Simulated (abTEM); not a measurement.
# How RbMnF₃ diffracts electrons along [110]

RbMnF₃ (space group Pm3̄m, No. 221), with a = 4.287 Å. A parallel beam of 200 keV electrons enters along [110]; the intensities behind ever thicker crystals come from a multislice simulation (abTEM), averaged over 3 snapshots of vibrating atoms. Each diffracted beam stands for itself alone; its equivalents by symmetry are as strong.

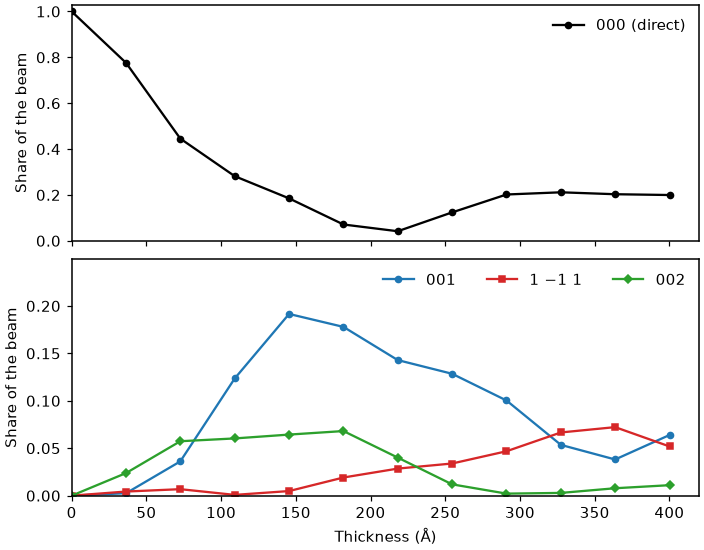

The direct beam falls to 4 % near 218 Å and is back at 21 % near 327 Å. Electrons scatter so strongly that those in the diffracted beams are scattered back again; in thick crystals intensity swings to and fro between the beams. The strongest diffracted beam, 001, reaches 19.2 % at 146 Å. The potential includes the change by bonding. With free atoms instead, the largest difference among the thicknesses shown is on 000 at 400 Å: 27.0 instead of 20.0 %. The points lie 36 Å apart, so quicker swings would not show.

Run time: 51 s on 1 thread of Intel Xeon at 2.60GHz (Ice Lake), shared host (abTEM, diffraction pattern, RbMnF3).
